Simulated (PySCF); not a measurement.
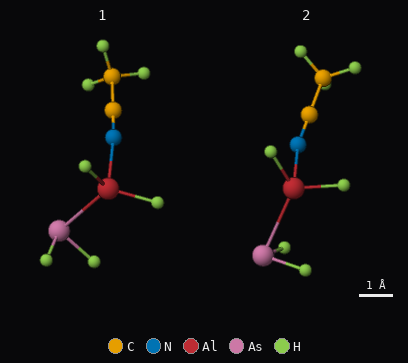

Two geometries of C2H7AlAsN, drawn at one scale. One is the start of a relaxation, the other its converged end. A ball-and-stick model, seen from a free direction.

Method: PBE0-D3(BJ)/def2-SVP geometry optimisation, gas phase in PySCF. 

Q: Which one is relaxed?

A: Structure 1 is the relaxed one. The start comes from GFN2-xTB. Its atoms were then displaced at random by about 0.01 Å. After 22 geometry steps the energy has fallen by 44.5 kJ/mol. The atom that moves furthest after the best rigid fit is an H atom (1.74 Å). By element the largest moves are H 1.74 Å, As 1.02 Å, N 0.77 Å, Al 0.59 Å, C 0.32 Å. Some distances before and after: Al–As 2.382 → 2.475 Å, C–C 1.404 → 1.445 Å, Al–H 1.565 → 1.599 Å, C–H 1.068 → 1.099 Å. Among the angles between lasting bonds that change: N–Al–As 114.2° → 96.2°, C–N–Al 156.9° → 173.0°, N–Al–H 87.2° → 100.4°. Among other motions, groups turn about Al–As by about 70°. The run took 2.8 min on 1 thread of Arm Neoverse V1, on a shared host.
